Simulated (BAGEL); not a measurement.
**HF/6-31G(d) (density fitting with qzvpp-jkfit, spherical functions) run of C2H3ClF2 (SMILES FCC(F)Cl)**

Aim: the vertical ionisation energy of C2H3ClF2 at HF/6-31G* (density fitting with qzvpp-jkfit, spherical functions), from 2 runs. 

Program for the calculation: BAGEL 1.2.2.

2 further runs of the same task are left out: 2 set aside as unsound or not needed.

### Step 1. Starting point

The species is C2H3ClF2 (8 atoms), meant as a singlet with charge 0. As SMILES, `FCC(F)Cl`. The shape is that of a PBE0-D4/def2-TZVP optimisation. This is one conformer, not always the lowest.

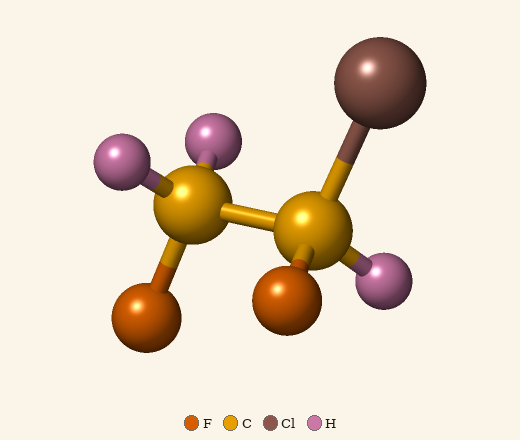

The structure, seen from a chosen angle (fluorine orange, carbon amber, chlorine brown, hydrogen pink).

### Step 2. The energy at HF/6-31G(d) (density fitting with qzvpp-jkfit, spherical functions)

input.json reads:

```json
{ "bagel": [

{
  "title": "molecule",
  "basis": "6-31gs.json",
  "df_basis": "qzvpp-jkfit",
  "angstrom": "true",
  "geometry": [
    { "atom": "F", "xyz": [   -0.356100,   -0.815200,    1.579400 ] },
    { "atom": "C", "xyz": [    0.298000,    0.039200,    0.725000 ] },
    { "atom": "C", "xyz": [   -0.320800,   -0.068900,   -0.644800 ] },
    { "atom": "F", "xyz": [   -0.104600,   -1.302200,   -1.162600 ] },
    { "atom": "Cl", "xyz": [    0.420900,    1.153900,   -1.694200 ] },
    { "atom": "H", "xyz": [    0.197500,    1.061200,    1.096600 ] },
    { "atom": "H", "xyz": [    1.353200,   -0.241400,    0.675300 ] },
    { "atom": "H", "xyz": [   -1.395900,    0.116300,   -0.630600 ] }
  ]
},
{
  "title": "hf",
  "charge": 0
},
{
  "title": "print",
  "file": "orbitals.molden",
  "orbitals": "true"
}

]}
```

The basis set 6-31G* is read from a file made from the Basis Set Exchange's data (not shown).

Started as:

```bash
$ BAGEL_NUM_THREADS=1 BAGEL input.json > input.out
```

Standard output:

```text
* using 1 threads per process

  ===============================================================
  ===============================================================

  *** Geometry ***

  { "atom" : "F", "xyz" : [     -0.672931,     -1.540505,      2.984633 ] },
  { "atom" : "C", "xyz" : [      0.563138,      0.074077,      1.370051 ] },
  { "atom" : "C", "xyz" : [     -0.606224,     -0.130202,     -1.218495 ] },
  { "atom" : "F", "xyz" : [     -0.197665,     -2.460801,     -2.196996 ] },
  { "atom" : "Cl", "xyz" : [      0.795386,      2.180555,     -3.201574 ] },
  { "atom" : "H", "xyz" : [      0.373221,      2.005377,      2.072274 ] },
  { "atom" : "H", "xyz" : [      2.557177,     -0.456180,      1.276132 ] },
  { "atom" : "H", "xyz" : [     -2.637869,      0.219775,     -1.191661 ] },

  Number of auxiliary basis functions:      486

  Since a DF basis is specified, we compute 2- and 3-index integrals:
    o Being stored without compression. Storage requirement is 0.025 GB

  Number of basis functions:       80
  Number of electrons      :       50

    * METHOD: MOLECULE                             0.25

  *** RHF ***

  === Nuclear Repulsion ===
   233.3823098059

      * DIIS with orbital gradients will be used.

  === RHF iteration (6-31gs.json) ===
      0       -735.62758654          0.01941265           0.07
      1       -735.75103375          0.01259748           0.06
      2       -735.81591949          0.00151316           0.07
      3       -735.81760558          0.00026137           0.06
      4       -735.81766825          0.00008996           0.07
      5       -735.81767799          0.00002746           0.07
      6       -735.81767885          0.00000993           0.07
      7       -735.81767893          0.00000258           0.07
      8       -735.81767893          0.00000073           0.07
      9       -735.81767893          0.00000033           0.07
     10       -735.81767893          0.00000009           0.07
     11       -735.81767893          0.00000004           0.06
     12       -735.81767893          0.00000001           0.07
     13       -735.81767893          0.00000001           0.07
    * SCF iteration converged.

    * Permanent dipole moment:
           (    0.038730,    -0.590300,    -0.276151) a.u.

    * METHOD: HF                                   1.14

    * METHOD: PRINT                                0.02

  ===============================================================
```

Run time: 1.6 s. Hardware: 1 thread of Arm Neoverse V1, shared host; peak memory 0.11 GiB.

### Step 3. The doublet cation at the same level

input.json reads:

```json
{ "bagel": [

{
  "title": "molecule",
  "basis": "6-31gs.json",
  "df_basis": "qzvpp-jkfit",
  "angstrom": true,
  "geometry": [
    { "atom": "F", "xyz": [      -0.356100,      -0.815200,       1.579400 ] },
    { "atom": "C", "xyz": [       0.298000,       0.039200,       0.725000 ] },
    { "atom": "C", "xyz": [      -0.320800,      -0.068900,      -0.644800 ] },
    { "atom": "F", "xyz": [      -0.104600,      -1.302200,      -1.162600 ] },
    { "atom": "Cl", "xyz": [       0.420900,       1.153900,      -1.694200 ] },
    { "atom": "H", "xyz": [       0.197500,       1.061200,       1.096600 ] },
    { "atom": "H", "xyz": [       1.353200,      -0.241400,       0.675300 ] },
    { "atom": "H", "xyz": [      -1.395900,       0.116300,      -0.630600 ] }
  ]
},

{ "title": "uhf", "charge": 1, "nopen": 1 },

{ "title": "print", "file": "orbitals.molden", "orbitals": true }

]}
```

The basis set 6-31G* is read from a file made from the Basis Set Exchange's data (not shown).

Started as:

```bash
$ BAGEL_NUM_THREADS=1 BAGEL input.json > input.out
```

Standard output:

```text
* using 1 threads per process

  ===============================================================
  ===============================================================

  *** Geometry ***

  { "atom" : "F", "xyz" : [     -0.672931,     -1.540505,      2.984633 ] },
  { "atom" : "C", "xyz" : [      0.563138,      0.074077,      1.370051 ] },
  { "atom" : "C", "xyz" : [     -0.606224,     -0.130202,     -1.218495 ] },
  { "atom" : "F", "xyz" : [     -0.197665,     -2.460801,     -2.196996 ] },
  { "atom" : "Cl", "xyz" : [      0.795386,      2.180555,     -3.201574 ] },
  { "atom" : "H", "xyz" : [      0.373221,      2.005377,      2.072274 ] },
  { "atom" : "H", "xyz" : [      2.557177,     -0.456180,      1.276132 ] },
  { "atom" : "H", "xyz" : [     -2.637869,      0.219775,     -1.191661 ] },

  Number of auxiliary basis functions:      486

  Since a DF basis is specified, we compute 2- and 3-index integrals:
    o Being stored without compression. Storage requirement is 0.025 GB

  Number of basis functions:       80
  Number of electrons      :       50

    * METHOD: MOLECULE                             0.31

  *** Open-shell HF ***

  === Nuclear Repulsion ===
   233.3823098059

      * DIIS with orbital gradients will be used.

  === UHF iteration (6-31gs.json) ===
      0       -735.11063996          0.04578648           0.19
      1       -735.24964962          0.03528657           0.15
      2       -735.31816824          0.02474045           0.13
      3       -735.38489997          0.00271850           0.14
      4       -735.39399637          0.00212944           0.14
      5       -735.40254434          0.00170985           0.13
      6       -735.40772607          0.00177968           0.15
      7       -735.40843753          0.00030477           0.14
      8       -735.40853946          0.00011991           0.13
      9       -735.40855275          0.00010047           0.13
[... 33 lines of this table left out ...]
     43       -735.40859674          0.00000003           0.14
     44       -735.40859674          0.00000002           0.14
     45       -735.40859674          0.00000001           0.15
     46       -735.40859674          0.00000001           0.15
    * SCF iteration converged.

    * S^2 (UHF) is 0.7584

    * Permanent dipole moment:
           (   -0.293769,    -1.997113,     1.198342) a.u.

    * METHOD: UHF                                  6.82

    * METHOD: PRINT                                0.02

  ===============================================================
```

Run time: 7.5 s. Hardware: 1 thread of Arm Neoverse V1, shared host; peak memory 0.11 GiB.

### Step 4. Summary of results

At HF/6-31G* (density fitting with qzvpp-jkfit, spherical functions):

| quantity | value |
| --- | --- |
| singlet C2H3ClF2: total energy | -735.81768 Eh |
| singlet C2H3ClF2: dipole moment | 1.66 D |
| singlet C2H3ClF2: HOMO energy | -12.63 eV |
| singlet C2H3ClF2: LUMO energy | 4.94 eV |
| singlet C2H3ClF2: HOMO–LUMO gap | 17.57 eV |
| doublet cation: total energy | -735.40860 Eh |
| doublet cation: ⟨S²⟩ | 0.758 |
| vertical ionisation energy (to the doublet cation) | 11.132 eV |

Removing an electron at fixed nuclei costs 11.13 eV (1074 kJ/mol). −ε(HOMO) before ionisation, 12.63 eV, is 1.50 eV above this ionisation energy.
